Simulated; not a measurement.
# The perfect SiC wire along [111], 38 atoms a period, H-terminated, part 2 of 3

Wanted: the relaxed geometry and the bands of the SiC wire along [111], 38 atoms a period, H-terminated.

DFT PBE, plane waves, PAW; relaxation of a wire's period; PAW set soft_1 (the session's first sound run).

So far. Step 2 (Relaxing the period): The cell's length comes to 7.670 Å with spin left out.

### Step 3. The wire at its relaxed period

This step: DFT PBE, plane waves, PAW; bands of a perfect wire; PAW set soft_1.

At the relaxed period the bands are computed along the axis; those that cross an energy going forward count the channels that a perfect wire would open there.

The input, input.yaml:

```yaml
crystal:
  lattice:
    - [15.395, 0.0, 0.0]
    - [0.0, 16.394, 0.0]
    - [0.0, 0.0, 7.6695984822]
  atoms:
    - { symbol: Si, position: [0.399621447, 0.347195319, 0.002689253] }
    - { symbol: Si, position: [0.5, 0.510092611, 0.00143623] }
    - { symbol: Si, position: [0.600378553, 0.347195319, 0.002689253] }
    - { symbol: Si, position: [0.700408624, 0.509899837, 0.002684377] }
    - { symbol: C, position: [0.300736586, 0.511436767, 0.248296528] }
    - { symbol: C, position: [0.401623434, 0.347338064, 0.248303721] }
    - { symbol: C, position: [0.399110469, 0.671446677, 0.248292522] }
    - { symbol: C, position: [0.5, 0.510075572, 0.251134687] }
    - { symbol: C, position: [0.598376566, 0.347338064, 0.248303721] }
    - { symbol: C, position: [0.600889531, 0.671446677, 0.248292522] }
    - { symbol: C, position: [0.699263414, 0.511436767, 0.248296528] }
    - { symbol: H, position: [0.218736672, 0.66254386, 0.268801087] }
    - { symbol: H, position: [0.5, 0.205102154, 0.26887936] }
    - { symbol: H, position: [0.781263328, 0.66254386, 0.268801087] }
    - { symbol: H, position: [0.241656015, 0.479766426, 0.294002298] }
    - { symbol: H, position: [0.342868493, 0.315140045, 0.294016537] }
    - { symbol: H, position: [0.398787124, 0.73533348, 0.293974968] }
    - { symbol: H, position: [0.601212876, 0.73533348, 0.293974968] }
    - { symbol: H, position: [0.657131507, 0.315140045, 0.294016537] }
    - { symbol: H, position: [0.758343985, 0.479766426, 0.294002298] }
    - { symbol: Si, position: [0.298428363, 0.619375053, 0.334075225] }
    - { symbol: Si, position: [0.399235586, 0.455460405, 0.335191098] }
    - { symbol: Si, position: [0.5, 0.619357274, 0.335194402] }
    - { symbol: Si, position: [0.5, 0.291534251, 0.33410135] }
    - { symbol: Si, position: [0.600764414, 0.455460405, 0.335191098] }
    - { symbol: Si, position: [0.701571637, 0.619375053, 0.334075225] }
    - { symbol: C, position: [0.299684709, 0.61867291, 0.579321566] }
    - { symbol: C, position: [0.399047395, 0.455339997, 0.584055347] }
    - { symbol: C, position: [0.5, 0.619537348, 0.584055111] }
    - { symbol: C, position: [0.5, 0.292871483, 0.579340717] }
    - { symbol: C, position: [0.600952605, 0.455339997, 0.584055347] }
    - { symbol: C, position: [0.700315291, 0.61867291, 0.579321566] }
    - { symbol: H, position: [0.217986329, 0.441256837, 0.605674343] }
    - { symbol: H, position: [0.295569931, 0.31511716, 0.605698631] }
    - { symbol: H, position: [0.422417827, 0.773783463, 0.605638499] }
    - { symbol: H, position: [0.577582173, 0.773783463, 0.605638499] }
    - { symbol: H, position: [0.704430069, 0.31511716, 0.605698631] }
    - { symbol: H, position: [0.782013671, 0.441256837, 0.605674343] }
    - { symbol: H, position: [0.240374749, 0.588675624, 0.627294411] }
    - { symbol: H, position: [0.297705533, 0.681906419, 0.62729242] }
    - { symbol: H, position: [0.442668547, 0.259660223, 0.62733281] }
    - { symbol: H, position: [0.557331453, 0.259660223, 0.62733281] }
    - { symbol: H, position: [0.702294467, 0.681906419, 0.62729242] }
    - { symbol: H, position: [0.759625251, 0.588675624, 0.627294411] }
    - { symbol: Si, position: [0.299463307, 0.401346553, 0.670937696] }
    - { symbol: Si, position: [0.398809399, 0.564955229, 0.66812993] }
    - { symbol: Si, position: [0.5, 0.400367256, 0.668133507] }
    - { symbol: Si, position: [0.5, 0.727557503, 0.670920505] }
    - { symbol: Si, position: [0.601190601, 0.564955229, 0.66812993] }
    - { symbol: Si, position: [0.700536693, 0.401346553, 0.670937696] }
    - { symbol: C, position: [0.300627887, 0.401976722, 0.915965086] }
    - { symbol: C, position: [0.399110693, 0.564773854, 0.91669193] }
    - { symbol: C, position: [0.5, 0.400671205, 0.91669435] }
    - { symbol: C, position: [0.5, 0.726268012, 0.915949986] }
    - { symbol: C, position: [0.600889307, 0.564773854, 0.91669193] }
    - { symbol: C, position: [0.699372113, 0.401976722, 0.915965086] }
    - { symbol: H, position: [0.218843406, 0.552238011, 0.94016801] }
    - { symbol: H, position: [0.320504099, 0.71760067, 0.940165095] }
    - { symbol: H, position: [0.398333854, 0.260334244, 0.940213751] }
    - { symbol: H, position: [0.601666146, 0.260334244, 0.940213751] }
    - { symbol: H, position: [0.679495901, 0.71760067, 0.940165095] }
    - { symbol: H, position: [0.781156594, 0.552238011, 0.94016801] }
    - { symbol: H, position: [0.241903276, 0.370137997, 0.962787364] }
    - { symbol: H, position: [0.5, 0.789951008, 0.96273972] }
    - { symbol: H, position: [0.758096724, 0.370137997, 0.962787364] }
    - { symbol: Si, position: [0.299591376, 0.509899837, 0.002684377] }
    - { symbol: Si, position: [0.399970685, 0.673175938, 0.002677295] }
    - { symbol: Si, position: [0.600029315, 0.673175938, 0.002677295] }
kpoints:
  mp_grid: { grid: [1, 1, 11] }
  band_path: { path: ["Γ", Z], npoints: 90 }
scf:
  occupations: { method: fermi_dirac, width: 0.05 }
hamiltonian:
  xc: pbe
  pseudopotentials: { kind: paw, paw: { folder: soft_1 } }
output:
  dos: { e_range: [-5, 4] }
  write_potential: true
  write_density: true
  volumetric_format: npy
```

Launch:

```console
dft run input.yaml --threads 16 --pin off --max-ram 61440MiB --backend cuda --events-out ev --progress --plain --runs-dir out --max-vram 78GiB
```

Numbers of over 12 decimals in the logs are rounded to 6 here.

What it wrote:

```text
[...]
Crystal: 68 atoms, lattice volume = 1935.696 Å³
Basis set: ecut = 420 eV, 37913 PW (Γ)
Bands: 159, of which v1, the nominal top of the filled ones, is band 91 counted from 1 (90 counted from 0)
Symmetry: 2 space group operations
[...]
k-points: 6 of 11 (time reversal used)
[...]
SCF iter   1: F=—  HF=-17379.229996 eV  |F-HF|=—  |Δ(HF+E_count)|=         —  Δρ=7.68e-2  dr2=1.44e2  ethr=3.10e-3  ⟨swp⟩=8.7  Hψ=5985  notcnv=0  defer=149
[...]
SCF iter   6: F=—  HF=-17333.709755 eV  |F-HF|=—  |Δ(HF+E_count)|=   5.11e-3  Δρ=3.37e-4  dr2=2.67e-3  ethr=5.14e-6  ⟨swp⟩=2.0  Hψ=1209  notcnv=0  defer=362
[...]
SCF iter   9: F=—  HF=-17333.710001 eV  |F-HF|=—  |Δ(HF+E_count)|=   1.12e-5  Δρ=8.09e-6  dr2=1.83e-6  ethr=6.55e-9  ⟨swp⟩=2.0  Hψ=1300  notcnv=0  defer=362
[...]
SCF iter  11: F=-17333.710001 eV  HF=-17333.710001 eV  |F-HF|=4.02e-9  |Δ(HF+E_count)|=   5.06e-8  Δρ=7.54e-7  dr2=1.06e-8  ethr=5.49e-11  ⟨swp⟩=23.2  Hψ=8533  notcnv=0
SCF 1 converged in 11 iterations: F = -17333.710001 eV  dr2 = 1.06e-8
[...]
NSCF: frozen V_eff on 91 k-points
[...]
SCF converged after 11 iterations
[...]
```

The job ended after 20 s (1 × NVIDIA GB200 with 16 threads of Arm Neoverse V2, shared host; peak memory 1.9 GiB).

This step gave:

| Quantity | Value |
| --- | --- |
| band gap on the path through both edges | 3.272 eV |

Electronic bands along the path, in eV, zero at the Fermi level; v1 is the highest filled band, c1 the lowest empty one:

| point | v4 | v3 | v2 | v1 | c1 | c2 | c3 | c4 |
| --- | --- | --- | --- | --- | --- | --- | --- | --- |
| Γ | -2.10 | -1.99 | -1.99 | -1.64 | 1.64 | 1.90 | 1.91 | 2.96 |
| Z | -2.22 | -2.22 | -2.09 | -2.08 | 2.59 | 2.63 | 2.65 | 2.79 |

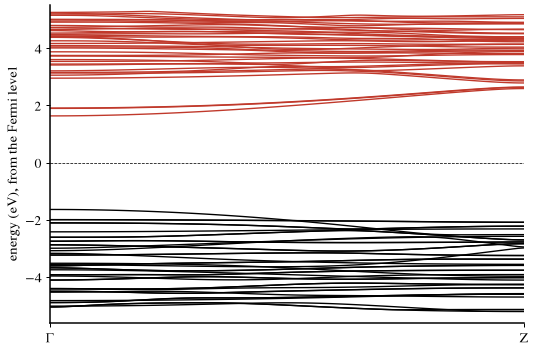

Electronic bands along the path; lines of filled and empty bands in two colours.

The gap is 3.27 eV, with spin left out.

The path shows a direct gap of 3.27 eV (valence top at Γ, conduction bottom at Γ).

### Step 4. Levels at the same atoms, cutoff 500 eV, k-mesh 1×1×8

This step: DFT r2SCAN, plane waves, PAW; bands of a perfect wire at the PBE geometry; PAW set soft_1.

The atoms stay at the PBE geometry and the functional changes. r2SCAN also reads the kinetic-energy density; it often gives larger moments and wider gaps than PBE, at a higher cost. Against the first PBE run of this kind, the cutoff is 500 eV against 420 and the mesh along the wire has 8 points against 11.

Edit input.yaml of step 3 so:

```diff
@@ -75,3 +75,3 @@
 kpoints:
-  mp_grid: { grid: [1, 1, 11] }
+  mp_grid: { grid: [1, 1, 8] }
   band_path: { path: ["Γ", Z], npoints: 90 }
@@ -80,8 +80,3 @@
 hamiltonian:
-  xc: pbe
+  xc: r2scan
   pseudopotentials: { kind: paw, paw: { folder: soft_1 } }
-output:
-  dos: { e_range: [-5, 4] }
-  write_potential: true
-  write_density: true
-  volumetric_format: npy
```

What it wrote:

```text
[...]
Crystal: 68 atoms, lattice volume = 1935.696 Å³
Basis set: ecut = 500 eV, 49061 PW (Γ), exchange–correlation on 480×480×240 points (64 copies of the dense FFT grid, shifted against one another)
Bands: 159, of which v1, the nominal top of the filled ones, is band 91 counted from 1 (90 counted from 0)
Symmetry: 2 space group operations
[...]
k-points: 5 of 8 (time reversal used)
[...]
SCF iter   1: F=—  HF=-17449.976921 eV  |F-HF|=—  |Δ(HF+E_count)|=         —  Δρ=7.34e-2  dr2=1.31e2  dr2_τ=1.17e1  ethr=3.10e-3  ⟨swp⟩=7.0  Hψ=4704  notcnv=0  defer=143
[...]
SCF iter   6: F=—  HF=-17414.179195 eV  |F-HF|=—  |Δ(HF+E_count)|=   9.67e-3  Δρ=2.32e-4  dr2=1.05e-3  dr2_τ=1.27e-4  ethr=3.47e-6  ⟨swp⟩=2.8  Hψ=978  notcnv=0  defer=308
[...]
SCF iter   8: F=—  HF=-17414.179594 eV  |F-HF|=—  |Δ(HF+E_count)|=   1.56e-5  Δρ=1.43e-5  dr2=5.23e-6  dr2_τ=4.54e-7  ethr=2.46e-8  ⟨swp⟩=2.0  Hψ=1195  notcnv=0  defer=308
[...]
SCF iter  10: F=-17414.179599 eV  HF=-17414.179598 eV  |F-HF|=6.55e-8  |Δ(HF+E_count)|=   4.45e-7  Δρ=1.36e-6  dr2=4.22e-8  dr2_τ=3.50e-9  ethr=5.49e-11  ⟨swp⟩=25.0  Hψ=7654  notcnv=0
SCF 1 converged in 10 iterations: F = -17414.179599 eV  dr2 = 4.22e-8
[...]
SCF converged after 10 iterations
[...]
```

Run time: 22 s. Hardware: 1 × NVIDIA GB200 with 16 threads; peak memory 3.9 GiB; 4.7 min of CPU time.

This step gave:

* band gap on the path through both edges: 3.679 eV

The electronic bands at the labelled points (eV, zero at the Fermi level; v1 is the highest filled band, c1 the lowest empty one):

| point | v4 | v3 | v2 | v1 | c1 | c2 | c3 | c4 |
| --- | --- | --- | --- | --- | --- | --- | --- | --- |
| Γ | -2.34 | -2.22 | -2.22 | -1.84 | 1.84 | 2.12 | 2.13 | 3.35 |
| Z | -2.46 | -2.46 | -2.32 | -2.32 | 2.87 | 2.90 | 2.91 | 3.09 |

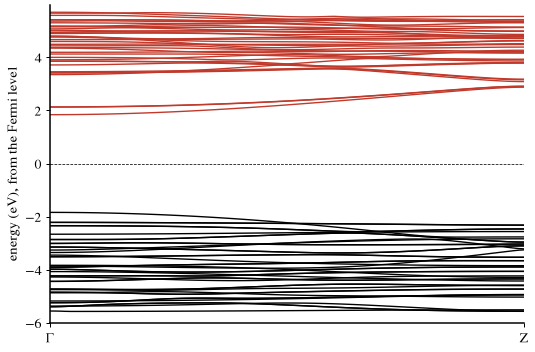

Electronic bands along the path; lines of filled and empty bands in two colours.

The gap is 3.68 eV, against 3.27 eV under PBE at the relaxed period.

### Step 5. At a strained period, period over the relaxed period 1.03

This step: DFT PBE, plane waves, PAW; relaxation at a fixed period; PAW set soft_1.

The period is set to 1.03 times the relaxed one and the atoms relax within it: strain changes bond lengths and angles, which shifts the bands against each other. Against the first PBE run of this kind, the mesh along the wire has 8 points against 11.

The cell differs from the one that the last finished run ended in (c 7.670 → 7.900 Å).

Edit input.yaml of step 4 so:

```diff
@@ -4,3 +4,3 @@
     - [0.0, 16.394, 0.0]
-    - [0.0, 0.0, 7.6695984822]
+    - [0.0, 0.0, 7.8996864367]
   atoms:
@@ -80,3 +80,8 @@
 hamiltonian:
-  xc: r2scan
+  xc: pbe
   pseudopotentials: { kind: paw, paw: { folder: soft_1 } }
+relax:
+  max_steps: 40
+  f_tol: 0.02
+output:
+  stress: true
```

What it wrote:

```text
Warning: output.stress: scf.convergence.dr2_threshold = 1e-7 eV (the SCF's general default) is looser than the 6.8e-9 eV advised for a printed stress (1e-10 eV for each atom of the cell: 68). What an SCF threshold leaves in a stress goes as its square root, and in the free energy as the threshold itself, and one threshold admits the most on a small cell: [figures from the program's tests cut] Every solve of this run answers to scf.convergence.dr2_threshold,  [...]
[...]
Crystal: 68 atoms, lattice volume = 1993.767 Å³
Basis set: ecut = 420 eV, 38975 PW (Γ), exchange–correlation on 216×240×108 points (8 copies of the dense FFT grid, shifted against one another)
Bands: 159, of which v1, the nominal top of the filled ones, is band 91 counted from 1 (90 counted from 0)
Symmetry: 2 space group operations
[...]
k-points: 5 of 8 (time reversal used)
[...]
SCF iter   1: F=—  HF=-17376.926848 eV  |F-HF|=—  |Δ(HF+E_count)|=         —  Δρ=7.44e-2  dr2=1.41e2  ethr=3.10e-3  ⟨swp⟩=8.6  Hψ=4962  notcnv=0  defer=129
[...]
SCF iter   2: F=—  HF=-17335.856012 eV  |F-HF|=—  |Δ(HF+E_count)|=    4.11e1  Δρ=2.78e-2  dr2=1.03e1  ethr=3.10e-3  ⟨swp⟩=4.6  Hψ=1957  notcnv=0  defer=307
[...]
SCF iter   9: F=-17333.116565 eV  HF=-17333.116566 eV  |F-HF|=6.13e-7  |Δ(HF+E_count)|=   3.04e-6  Δρ=8.21e-6  dr2=1.87e-6  ethr=5.49e-9  ⟨swp⟩=4.4  Hψ=2168  notcnv=0
SCF 1 converged in 9 iterations: F = -17333.116565 eV  dr2 = 1.87e-6
[...]
relax step   1: F+E_penalty+E_count = -17333.11656514 eV  Δ(F+E_penalty+E_count) = +0.000e0 eV  max|allowed force component| = 4.460e-1 eV/Å  Δτ_max = 0.0000 Å  (9 SCF iters, dr2 threshold 1.00e-5 eV, accepted)
[...]
SCF 2 converged in 6 iterations: F = -17333.287602 eV  dr2 = 2.61e-6
[...]
relax step   2: F+E_penalty+E_count = -17333.28760163 eV  Δ(F+E_penalty+E_count) = -1.710e-1 eV  max|allowed force component| = 2.645e-1 eV/Å  Δτ_max = 0.0704 Å  (6 SCF iters, dr2 threshold 1.24e-5 eV, accepted)
[...]
SCF 3 converged in 6 iterations: F = -17333.319385 eV  dr2 = 6.53e-7
[...]
relax step   3: F+E_penalty+E_count = -17333.31938543 eV  Δ(F+E_penalty+E_count) = -3.178e-2 eV  max|allowed force component| = 5.009e-2 eV/Å  Δτ_max = 0.0261 Å  (6 SCF iters, dr2 threshold 4.37e-6 eV, accepted)
[...]
SCF 4 converged in 6 iterations: F = -17333.321015 eV  dr2 = 3.19e-8
relax step   4: F+E_penalty+E_count = -17333.32101519 eV  Δ(F+E_penalty+E_count) = -1.630e-3 eV  max|allowed force component| = 1.585e-2 eV/Å  Δτ_max = 0.0055 Å  (6 SCF iters, accepted)
[...]
SCF converged after 6 iterations
[...]
- { symbol: C, position: [0.698335, 0.511380, 0.245869] }
    - { symbol: H, position: [0.219186, 0.662301, 0.275145] }
    - { symbol: H, position: [0.500000, 0.205588, 0.275203] }
    - { symbol: H, position: [0.780814, 0.662301, 0.275145] }
    - { symbol: H, position: [0.241923, 0.479758, 0.287239] }
    - { symbol: H, position: [0.342991, 0.315362, 0.287249] }
    - { symbol: H, position: [0.398930, 0.735124, 0.287216] }
    - { symbol: H, position: [0.601070, 0.735124, 0.287216] }
    - { symbol: H, position: [0.657009, 0.315362, 0.287249] }
    - { symbol: H, position: [0.758077, 0.479758, 0.287239] }
    - { symbol: Si, position: [0.299603, 0.618739, 0.333479] }
    - { symbol: Si, position: [0.399219, 0.455450, 0.335426] }
    - { symbol: Si, position: [0.500000, 0.619378, 0.335432] }
    - { symbol: Si, position: [0.500000, 0.292804, 0.333496] }
    - { symbol: Si, position: [0.600781, 0.455450, 0.335426] }
    - { symbol: Si, position: [0.700397, 0.618739, 0.333479] }
    - { symbol: C, position: [0.300946, 0.617990, 0.573858] }
    - { symbol: C, position: [0.399034, 0.455332, 0.583053] }
    - { symbol: C, position: [0.500000, 0.619552, 0.583057] }
    - { symbol: C, position: [0.500000, 0.294236, 0.573867] }
    - { symbol: C, position: [0.600966, 0.455332, 0.583053] }
    - { symbol: C, position: [0.699054, 0.617990, 0.573858] }
    - { symbol: H, position: [0.218328, 0.441416, 0.616163] }
    - { symbol: H, position: [0.295889, 0.315313, 0.616187] }
    - { symbol: H, position: [0.422440, 0.773430, 0.616136] }
    - { symbol: H, position: [0.577560, 0.773430, 0.616136] }
    - { symbol: H, position: [0.704111, 0.315313, 0.616187] }
    - { symbol: H, position: [0.781672, 0.441416, 0.616163] }
    - { symbol: H, position: [0.240750, 0.588509, 0.617773] }
    - { symbol: H, position: [0.298045, 0.681686, 0.617771] }
    - { symbol: H, position: [0.442702, 0.260044, 0.617798] }
    - { symbol: H, position: [0.557298, 0.260044, 0.617798] }
    - { symbol: H, position: [0.701955, 0.681686, 0.617771] }
    - { symbol: H, position: [0.759250, 0.588509, 0.617773] }
    - { symbol: Si, position: [0.300677, 0.402002, 0.676545] }
    - { symbol: Si, position: [0.398917, 0.564898, 0.667572] }
    - { symbol: Si, position: [0.500000, 0.400481, 0.667572] }
    - { symbol: Si, position: [0.500000, 0.726245, 0.676535] }
    - { symbol: Si, position: [0.601083, 0.564898, 0.667572] }
    - { symbol: Si, position: [0.699323, 0.402002, 0.676545] }
    - { symbol: C, position: [0.301921, 0.402677, 0.916611] }
    - { symbol: C, position: [0.399085, 0.564788, 0.914696] }
    - { symbol: C, position: [0.500000, 0.400640, 0.914694] }
    - { symbol: C, position: [0.500000, 0.724868, 0.916604] }
    - { symbol: C, position: [0.600915, 0.564788, 0.914696] }
    - { symbol: C, position: [0.698079, 0.402677, 0.916611] }
    - { symbol: H, position: [0.219060, 0.552342, 0.947538] }
    - { symbol: H, position: [0.320518, 0.717376, 0.947534] }
    - { symbol: H, position: [0.398534, 0.260458, 0.947572] }
    - { symbol: H, position: [0.601466, 0.260458, 0.947572] }
    - { symbol: H, position: [0.679482, 0.717376, 0.947534] }
    - { symbol: H, position: [0.780940, 0.552342, 0.947538] }
    - { symbol: H, position: [0.242604, 0.370520, 0.958226] }
    - { symbol: H, position: [0.500000, 0.789190, 0.958194] }
    - { symbol: H, position: [0.757396, 0.370520, 0.958226] }
    - { symbol: Si, position: [0.300560, 0.510060, 0.00447479] }
    - { symbol: Si, position: [0.400307, 0.672310, 0.00447079] }
    - { symbol: Si, position: [0.599693, 0.672310, 0.00447079] }
```

Elapsed: 19 s, on 1 × NVIDIA GB200 with 16 threads; peak memory 1.8 GiB; 3.4 min of CPU time.

Relaxation path:

| step | energy less that of the first step (eV) | largest force component (eV/Å) |
| --- | --- | --- |
| 1 | 0.0000 | 0.4460 |
| 2 | -0.1710 | 0.2645 |
| 3 | -0.2028 | 0.0501 |
| 4 | -0.2045 | 0.0159 |

Forces are held to the 2 operations that the run works with; a distortion that breaks them can't arise in this run.

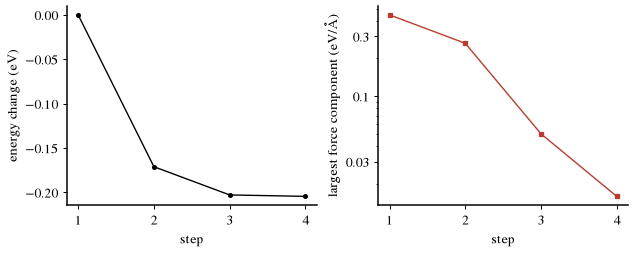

Energy and largest force along the relaxation.

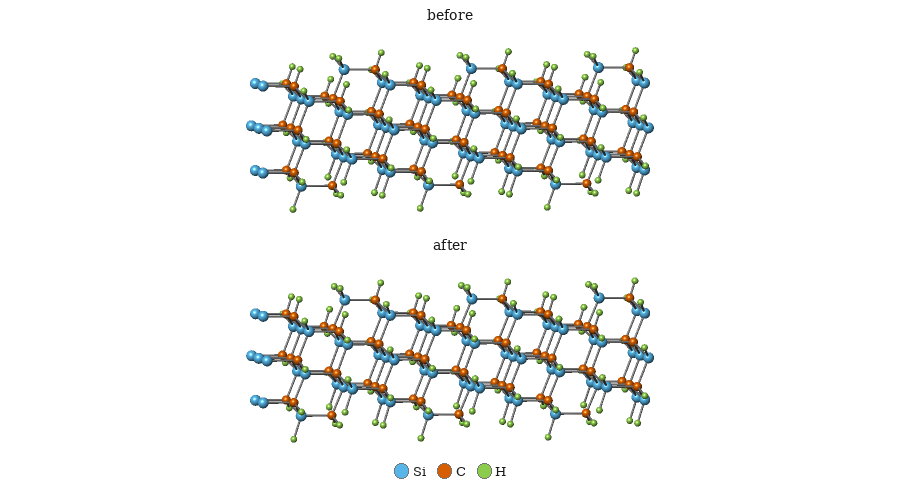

Before and after, at one scale.

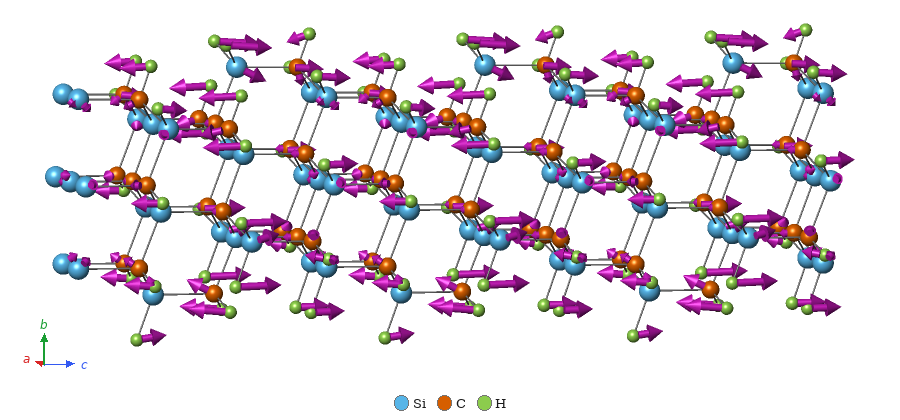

Displacements in the relaxation, exaggerated; the longest in the cell stands for 0.08 Å. 1×1×3 cells are drawn. Some periodic images of atoms are drawn too.

The atoms that moved most (Å):

| atom | dx | dy | dz | length |
| --- | --- | --- | --- | --- |
| H35 | 0.000 | -0.006 | 0.083 | 0.083 |
| H36 | 0.000 | -0.006 | 0.083 | 0.083 |
| H33 | 0.005 | 0.003 | 0.083 | 0.083 |
| H38 | -0.005 | 0.003 | 0.083 | 0.083 |
| H37 | -0.005 | 0.003 | 0.083 | 0.083 |
| H34 | 0.005 | 0.003 | 0.083 | 0.083 |
| H41 | 0.001 | 0.006 | -0.075 | 0.076 |
| H42 | -0.001 | 0.006 | -0.075 | 0.076 |

Numbers from this step:

```
band gap on the path through both edges : 3.336 eV
```

Electronic bands along the path, in eV, zero at the Fermi level; v1 is the highest filled band, c1 the lowest empty one:

| point | v4 | v3 | v2 | v1 | c1 | c2 | c3 | c4 |
| --- | --- | --- | --- | --- | --- | --- | --- | --- |
| Γ | -2.07 | -1.92 | -1.92 | -1.67 | 1.67 | 1.92 | 1.93 | 3.01 |
| Z | -2.13 | -2.13 | -2.00 | -2.00 | 2.63 | 2.65 | 2.66 | 2.85 |

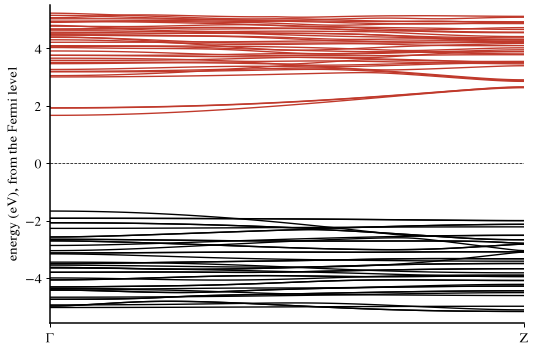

Electronic bands along the path; lines of filled and empty bands in two colours.

The gap is 3.34 eV, against 3.27 eV under PBE at the relaxed period.

(Part 2 of 3 ends here.)

[Logs are printed without paths, hosts, clocks, repeated set-up lines and the standing remarks that a program may print on its own settings, such as how far it seeks lower states.]

[Hosts, paths, dates, database ids (printed as entryN), source tags and the programs' standing remarks are cut or masked in the printed files.]
